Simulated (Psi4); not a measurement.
Property calculation of AlH3Cl (charge −1)

- system: AlH3Cl, charge −1, SMILES [H][Al-]([H])([H])[Cl]
- method: HF/3ZaPa-NR, UHF (Psi4 1.11)

The atoms were displaced at random from an optimised geometry.

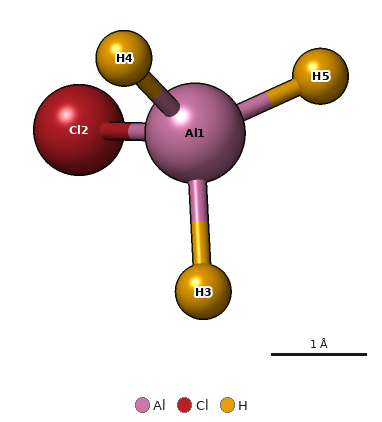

Figure 1. The structure as given in the input (ball-and-stick view, seen at a tilt; atoms are numbered from 1 in the order of the input). Sticks mark near contacts. Bond lengths as drawn: Al–Cl 1.98 Å and Al–H 1.51 to 1.71 Å.

## Summary

- outcome: converged
- total energy: −703.272029 hartree
- basis functions: 150
- HOMO: −5.07 eV
- LUMO: 3.16 eV
- hardware: 1 thread of INTEL XEON PLATINUM @ 2.30GHz (Emerald Rapids), 24 GiB of memory available, shared host
- wall time: 2.5 s
- peak memory: 0.34 GiB

## The input (calc.in)
```
memory 1.6 GB

molecule m {
  -1 1
  Al
  Cl 1 R2
  H 1 R3 2 A3
  H 1 R4 3 A4 2 D4
  H 1 R5 4 A5 3 D5

  R2 = 1.975485
  R3 = 1.713356
  A3 = 103.06109
  R4 = 1.599291
  A4 = 109.73176
  D4 = 112.74771
  R5 = 1.506219
  A5 = 114.36216
  D5 = -129.32876
}

set basis 3ZaPa-NR
set reference uhf
set scf_type df

e, wfn = energy("hf", return_wfn=True)
oeprop(wfn, "ESP_AT_NUCLEI", "QUADRUPOLE", "DIPOLE", "WIBERG_LOWDIN_INDICES", "NO_OCCUPATIONS")
```

Launch command:
```bash
psi4 -i calc.in -o calc.out -n 1
```

## The program's output
```
Psi4 1.11 release

   => Loading Basis Set <=

    Name: 3ZAPA-NR
    Role: ORBITAL
    Keyword: BASIS

         ---------------------------------------------------------
                                   SCF
                              UHF Reference
                        1 Threads,   1525 MiB Core
         ---------------------------------------------------------

  ==> Geometry <==

    Molecular point group: c1
    Full point group: C1

    Geometry (in Angstrom), charge = -1, multiplicity = 1:

       Center              X                  Y                   Z               Mass
    ------------   -----------------  -----------------  -----------------  -----------------
         AL           0.002602706196    -0.004250851878    -1.042771627594    26.981538530000
         CL           0.002602706196    -0.004250851878     0.932713372406    34.968852682000
         H            0.002602706196     1.664780051520    -1.429972642881     1.007825032230
         H           -1.385689267074    -0.661777468116    -1.487783816832     1.007825032230
         H            1.223099795396    -0.741705306221    -1.527790657104     1.007825032230

  Running in c1 symmetry.

  Rotational constants: A =      2.33116  B =      0.24135  C =      0.24015 [cm^-1]
  Rotational constants: A =  69886.40914  B =   7235.38151  C =   7199.57151 [MHz]
  Nuclear repulsion =   82.088727358407965

  Charge       = -1
  Multiplicity = 1
  Electrons    = 34
  Nalpha       = 17
  Nbeta        = 17

  ==> Algorithm <==

  SCF Algorithm Type is DF.
  DIIS enabled.
  MOM disabled.
  Fractional occupation disabled.
  Guess Type is SAD.
  Energy threshold   = 1.00e-06
  Density threshold  = 1.00e-06
  Integral threshold = 1.00e-12

  ==> Primary Basis <==

  Basis Set: 3ZAPA-NR
    Blend: 3ZAPA-NR
    Number of shells: 56
    Number of basis functions: 150
    Number of Cartesian functions: 167
    Spherical Harmonics?: true
    Max angular momentum: 3

   => Loading Basis Set <=

    Name: (3ZAPA-NR AUX)
    Role: JKFIT
    Keyword: DF_BASIS_SCF

  ==> Integral Setup <==

  DFHelper Memory: AOs need 0.108 GiB; user supplied 1.118 GiB.
  SCF_SUBTYPE=INCORE selected. In-core MEM_DF algorithm will be used.
  Using in-core AOs.

  ==> MemDFJK: Density-Fitted J/K Matrices <==

    J tasked:                   Yes
    K tasked:                   Yes
    wK tasked:                   No
    Memory [MiB]:              1144
    Algorithm:                 Core
    Schwarz Cutoff:           1E-12
    Mask sparsity (%):       0.5778
    Fitting Condition:        1E-10

   => Auxiliary Basis Set <=

  Basis Set: (3ZAPA-NR AUX)
    Blend: AUG-CC-PVQZ-JKFIT
    Number of shells: 146
    Number of basis functions: 596
    Number of Cartesian functions: 797
    Spherical Harmonics?: true
    Max angular momentum: 5

  Minimum eigenvalue in the overlap matrix is 2.3252416097E-04.
  Reciprocal condition number of the overlap matrix is 2.4374893408E-05.
    Using symmetric orthogonalization.

  ==> Pre-Iterations <==

  SCF Guess: Superposition of Atomic Densities via on-the-fly atomic UHF (no occupation information).

   -------------------------
    Irrep   Nso     Nmo
   -------------------------
     A        150     150
   -------------------------
    Total     150     150
   -------------------------

  ==> Iterations <==

                           Total Energy        Delta E     RMS |[F,P]|

   @DF-UHF iter SAD:  -702.70943739959876   -7.02709e+02   0.00000e+00
   @DF-UHF iter   1:  -703.23228129355016   -5.22844e-01   1.62543e-03 ADIIS/DIIS
   @DF-UHF iter   2:  -703.26821670021968   -3.59354e-02   6.13906e-04 ADIIS/DIIS
   @DF-UHF iter   3:  -703.27171119887294   -3.49450e-03   9.95286e-05 DIIS
   @DF-UHF iter   4:  -703.27200110324611   -2.89904e-04   2.51931e-05 DIIS
   @DF-UHF iter   5:  -703.27202747042156   -2.63672e-05   5.62759e-06 DIIS
   @DF-UHF iter   6:  -703.27202850987123   -1.03945e-06   1.69557e-06 DIIS
   @DF-UHF iter   7:  -703.27202859231465   -8.24434e-08   4.51391e-07 DIIS
  Energy and wave function converged.

  ==> Post-Iterations <==

   @Spin Contamination Metric:  -1.634248292E-13
   @S^2 Expected:                0.000000000E+00
   @S^2 Observed:               -1.634248292E-13
   @S   Expected:                0.000000000E+00
   @S   Observed:                0.000000000E+00

    Orbital Energies [Eh]
    ---------------------

    Alpha Occupied:

       1A   -104.606381     2A    -58.228034     3A    -10.339326
       4A     -7.806261     5A     -7.805267     6A     -7.805266
       7A     -4.648145     8A     -2.965293     9A     -2.962203
      10A     -2.961623    11A     -0.889038    12A     -0.395076
      13A     -0.294552    14A     -0.291155    15A     -0.279303
      16A     -0.206452    17A     -0.186350

    Alpha Virtual:

      18A      0.115952    19A      0.116498    20A      0.122481
      21A      0.160227    22A      0.192035    23A      0.193962
      24A      0.196960    25A      0.260415    26A      0.261483
      27A      0.263650    28A      0.282274    29A      0.298702
      30A      0.300257    31A      0.318227    32A      0.318834
      33A      0.358501    34A      0.380382    35A      0.386573
      36A      0.392465    37A      0.435159    38A      0.445465
      39A      0.455664    40A      0.482287    41A      0.483667
      42A      0.495023    43A      0.525039    44A      0.527631
      45A      0.532134    46A      0.558898    47A      0.596271
      48A      0.599302    49A      0.623133    50A      0.623497
      51A      0.630505    52A      0.672878    53A      0.689384
      54A      0.694614    55A      0.767503    56A      0.775695
      57A      0.779684    58A      0.792953    59A      0.804819
      60A      0.850710    61A      0.879140    62A      0.918295
      63A      0.931722    64A      1.004201    65A      1.005549
      66A      1.009601    67A      1.089979    68A      1.095098
      69A      1.195672    70A      1.198848    71A      1.245080
      72A      1.260389    73A      1.276884    74A      1.291945
      75A      1.346091    76A      1.350281    77A      1.352302
      78A      1.385956    79A      1.406429    80A      1.496924
      81A      1.527071    82A      1.601827    83A      1.609725
      84A      1.622920    85A      1.640852    86A      1.660015
      87A      1.696691    88A      1.731529    89A      1.756262
      90A      1.769205    91A      1.810560    92A      1.857117
      93A      1.975576    94A      2.044463    95A      2.107589
      96A      2.193237    97A      2.446767    98A      2.447206
      99A      2.513774   100A      2.515904   101A      2.532304
     102A      2.679208   103A      2.687907   104A      2.770885
     105A      2.775205   106A      2.983984   107A      2.997029
     108A      3.163747   109A      3.287699   110A      3.311823
     111A      3.349846   112A      3.720565   113A      3.733109
     114A      3.742510   115A      3.758305   116A      3.796953
     117A      3.826881   118A      3.833831   119A      3.841964
     120A      3.898196   121A      3.930280   122A      3.957178
     123A      4.015222   124A      4.072162   125A      4.102423
     126A      4.158621   127A      4.262553   128A      4.339430
     129A      4.353640   130A      4.370320   131A      4.457727
     132A      4.775195   133A      4.835934   134A      4.901833
     135A      4.988466   136A      5.117177   137A      5.197315
     138A      5.203251   139A      5.216202   140A      5.225286
     141A      5.236561   142A      5.572505   143A      5.602055
     144A      5.681380   145A      6.955286   146A      8.627018
     147A      8.628199   148A      8.702823   149A      8.704444
     150A      8.822201

    Beta Occupied:

       1A   -104.606381     2A    -58.228034     3A    -10.339326
       4A     -7.806261     5A     -7.805267     6A     -7.805266
       7A     -4.648145     8A     -2.965293     9A     -2.962203
      10A     -2.961623    11A     -0.889038    12A     -0.395076
      13A     -0.294552    14A     -0.291155    15A     -0.279303
      16A     -0.206452    17A     -0.186350

    Beta Virtual:

      18A      0.115952    19A      0.116498    20A      0.122481
      21A      0.160227    22A      0.192035    23A      0.193962
      24A      0.196960    25A      0.260415    26A      0.261483
      27A      0.263650    28A      0.282274    29A      0.298702
      30A      0.300257    31A      0.318227    32A      0.318834
      33A      0.358501    34A      0.380382    35A      0.386573
      36A      0.392465    37A      0.435159    38A      0.445465
      39A      0.455664    40A      0.482287    41A      0.483667
      42A      0.495023    43A      0.525039    44A      0.527631
      45A      0.532134    46A      0.558898    47A      0.596271
      48A      0.599302    49A      0.623133    50A      0.623497
      51A      0.630505    52A      0.672878    53A      0.689384
      54A      0.694614    55A      0.767503    56A      0.775695
      57A      0.779684    58A      0.792953    59A      0.804819
      60A      0.850710    61A      0.879140    62A      0.918295
      63A      0.931722    64A      1.004201    65A      1.005549
      66A      1.009601    67A      1.089979    68A      1.095098
      69A      1.195672    70A      1.198848    71A      1.245080
      72A      1.260389    73A      1.276884    74A      1.291945
      75A      1.346091    76A      1.350281    77A      1.352302
      78A      1.385956    79A      1.406429    80A      1.496924
      81A      1.527071    82A      1.601827    83A      1.609725
      84A      1.622920    85A      1.640852    86A      1.660015
      87A      1.696691    88A      1.731529    89A      1.756262
      90A      1.769205    91A      1.810560    92A      1.857117
      93A      1.975576    94A      2.044463    95A      2.107589
      96A      2.193237    97A      2.446767    98A      2.447206
      99A      2.513774   100A      2.515904   101A      2.532304
     102A      2.679208   103A      2.687907   104A      2.770885
     105A      2.775205   106A      2.983984   107A      2.997029
     108A      3.163747   109A      3.287699   110A      3.311823
     111A      3.349846   112A      3.720565   113A      3.733109
     114A      3.742510   115A      3.758305   116A      3.796953
     117A      3.826881   118A      3.833831   119A      3.841964
     120A      3.898196   121A      3.930280   122A      3.957178
     123A      4.015222   124A      4.072162   125A      4.102423
     126A      4.158621   127A      4.262553   128A      4.339430
     129A      4.353640   130A      4.370320   131A      4.457727
     132A      4.775195   133A      4.835934   134A      4.901833
     135A      4.988466   136A      5.117177   137A      5.197315
     138A      5.203251   139A      5.216202   140A      5.225286
     141A      5.236561   142A      5.572505   143A      5.602055
     144A      5.681380   145A      6.955286   146A      8.627018
     147A      8.628199   148A      8.702823   149A      8.704444
     150A      8.822201

    Final Occupation by Irrep:
              A
    DOCC [    17 ]
    SOCC [     0 ]
    NA   [    17 ]
    NB   [    17 ]

  @DF-UHF Final Energy:  -703.27202859231465

   => Energetics <=

    Nuclear Repulsion Energy =             82.0887273584079651
    One-Electron Energy =               -1145.3819518595648788
    Two-Electron Energy =                 360.0211959088421736
    Total Energy =                       -703.2720285923146548

  UHF NO Occupations:
  HONO-2 :   15  A 2.0000000
  HONO-1 :   16  A 2.0000000
  HONO-0 :   17  A 2.0000000
  LUNO+0 :   18  A 0.0000000
  LUNO+1 :   19  A 0.0000000
  LUNO+2 :   20  A 0.0000000
  LUNO+3 :   21  A 0.0000000

Computation Completed

Properties will be evaluated at   0.000000,   0.000000,   0.000000 [a0]

Properties computed using the SCF density matrix

 Multipole Moments:

 ------------------------------------------------------------------------------------
     Multipole            Electronic (a.u.)      Nuclear  (a.u.)        Total (a.u.)
 ------------------------------------------------------------------------------------

 L = 1.  Multiply by 2.5417464519 to convert [e a0] to [Debye]
 Dipole X            :          0.3194245           -0.1547791            0.1646454
 Dipole Y            :         -0.5635847            0.2527919           -0.3107928
 Dipole Z            :          5.3464801           -4.0543147            1.2921654
 Magnitude           :                                                    1.3391758

 ------------------------------------------------------------------------------------

	total time  =          2 seconds =       0.03 minutes

Properties will be evaluated at   0.000000,   0.000000,   0.000000 [a0]
OEProp: No title given, name of density matrix used for the following properties is 'SCF alpha density'

 Electrostatic potentials at the nuclear coordinates:
 ---------------------------------------------
   Center     Electrostatic Potential (a.u.)
 ---------------------------------------------
    1 AL           -44.759038740898
    2 CL           -64.647005044493
    3  H            -1.375041083871
    4  H            -1.378472334287
    5  H            -1.377020830972
 ---------------------------------------------

 Multipole Moments:

 ------------------------------------------------------------------------------------
     Multipole            Electronic (a.u.)      Nuclear  (a.u.)        Total (a.u.)
 ------------------------------------------------------------------------------------

 L = 1.  Multiply by 2.5417464519 to convert [e a0] to [Debye]
 Dipole X            :          0.3194245           -0.1547791            0.1646454
 Dipole Y            :         -0.5635847            0.2527919           -0.3107928
 Dipole Z            :          5.3464801           -4.0543147            1.2921654
 Magnitude           :                                                    1.3391758

 L = 2.  Multiply by 1.3450342976 to convert [e a0^2] to [Debye ang]
 Quadrupole XX       :        -39.3683703           12.1998925          -27.1684778
 Quadrupole XY       :         -0.1990905            0.0494212           -0.1496692
 Quadrupole XZ       :         -1.1814095            0.6971801           -0.4842294
 Quadrupole YY       :        -41.5071133           13.4275998          -28.0795135
 Quadrupole YZ       :          1.8296446           -0.9735260            0.8561186
 Quadrupole ZZ       :       -157.8743612          126.8354144          -31.0389468
 Traceless XX        :         40.2149113          -38.6210764            1.5938349
 Traceless YY        :         38.0761683          -37.3933691            0.6827992
 Traceless ZZ        :        -78.2910796           76.0144455           -2.2766341

 ------------------------------------------------------------------------------------

  Wiberg Bond Indices using Orthogonal Lowdin Orbitals:

  Total Bond Index:
  Irrep: 1 Size: 5 x 5

                 1                   2                   3                   4                   5

    1     0.00000000000000     2.35931100472606     0.88533751532093     0.91397387584449     0.94395748382748
    2     2.35931100472606     0.00000000000000     0.15085062524696     0.15201049639831     0.15559791892520
    3     0.88533751532093     0.15085062524696     0.00000000000000     0.08297043265202     0.08578275891999
    4     0.91397387584449     0.15201049639831     0.08297043265202     0.00000000000000     0.09683163938955
    5     0.94395748382748     0.15559791892520     0.08578275891999     0.09683163938955     0.00000000000000

  Alpha Contribution:
  Irrep: 1 Size: 5 x 5

                 1                   2                   3                   4                   5

    1     0.00000000000000     1.17965550236303     0.44266875766047     0.45698693792225     0.47197874191374
    2     1.17965550236303     0.00000000000000     0.07542531262348     0.07600524819916     0.07779895946260
    3     0.44266875766047     0.07542531262348     0.00000000000000     0.04148521632601     0.04289137945999
    4     0.45698693792225     0.07600524819916     0.04148521632601     0.00000000000000     0.04841581969477
    5     0.47197874191374     0.07779895946260     0.04289137945999     0.04841581969477     0.00000000000000

  Beta Contribution:
  Irrep: 1 Size: 5 x 5

                 1                   2                   3                   4                   5

    1     0.00000000000000     1.17965550236303     0.44266875766047     0.45698693792225     0.47197874191374
    2     1.17965550236303     0.00000000000000     0.07542531262348     0.07600524819916     0.07779895946260
    3     0.44266875766047     0.07542531262348     0.00000000000000     0.04148521632601     0.04289137945999
    4     0.45698693792225     0.07600524819916     0.04148521632601     0.00000000000000     0.04841581969477
    5     0.47197874191374     0.07779895946260     0.04289137945999     0.04841581969477     0.00000000000000

  Atomic Valences:

 #  #
 Irrep: 1
      1:    5.102579879718969
      2:    2.817770045296544
      3:    1.204941332139901
      4:    1.245786444284374
      5:    1.282169801062220

  Natural Orbital Occupations:

  Alpha Occupations:
  HONO-2 :   15  A    1.000
  HONO-1 :   16  A    1.000
  HONO-0 :   17  A    1.000
  LUNO+0 :   18  A    0.000
  LUNO+1 :   19  A    0.000
  LUNO+2 :   20  A    0.000
  LUNO+3 :   21  A    0.000

  Beta Occupations:
  HONO-2 :   15  A    1.000
  HONO-1 :   16  A    1.000
  HONO-0 :   17  A    1.000
  LUNO+0 :   18  A    0.000
  LUNO+1 :   19  A    0.000
  LUNO+2 :   20  A    0.000
  LUNO+3 :   21  A    0.000

  Total Occupations:
  HONO-2 :   15  A    2.000
  HONO-1 :   16  A    2.000
  HONO-0 :   17  A    2.000
  LUNO+0 :   18  A    0.000
  LUNO+1 :   19  A    0.000
  LUNO+2 :   20  A    0.000
  LUNO+3 :   21  A    0.000

    Psi4 run time: 0:00:01.70
```

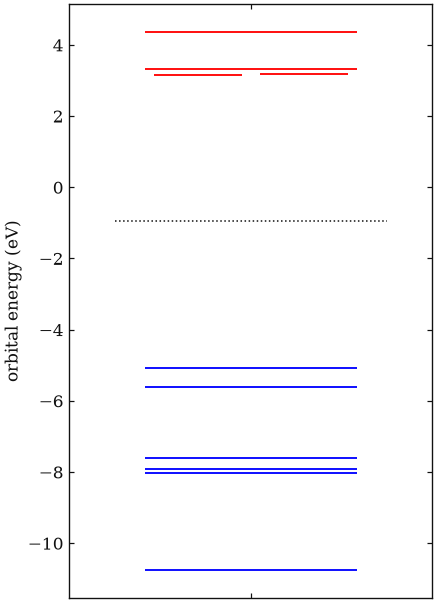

Figure 2. Orbital energies near the frontier; the dotted line parts filled from empty levels, and levels within 0.02 eV of each other stand side by side. Highest filled −5.07 eV, lowest empty 3.16 eV, 8.23 eV apart.
